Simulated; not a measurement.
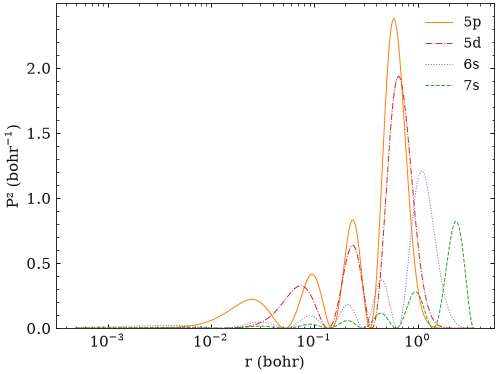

The neutral nobelium atom in the configuration [Rn] 5f14 7s2. It sits in a hard spherical wall of radius 3.5 bohr. Theory: scalar-relativistic Kohn-Sham, PBE, spin-unpolarised, spherical densities, point nucleus (computed with the in-house radial solver).

The plot shows the radial probability densities P² of 5p, 6s, 7s and 5d.

Describe it and give its main numbers.

Answer. 5p: outer maximum at 0.589 bohr, ⟨r⟩ = 0.621 bohr, 3 nodes, eigenvalue −291.3 eV; 5d: outer maximum at 0.655 bohr, ⟨r⟩ = 0.717 bohr, 2 nodes, eigenvalue −135.5 eV; 6s: outer maximum at 1.10 bohr, ⟨r⟩ = 1.21 bohr, 5 nodes, eigenvalue −53.8 eV; 7s: outer maximum at 2.36 bohr, ⟨r⟩ = 2.19 bohr, 6 nodes, eigenvalue 16.4 eV.

Timing: the run behind this took 0.2 s on one thread (processor not recorded).
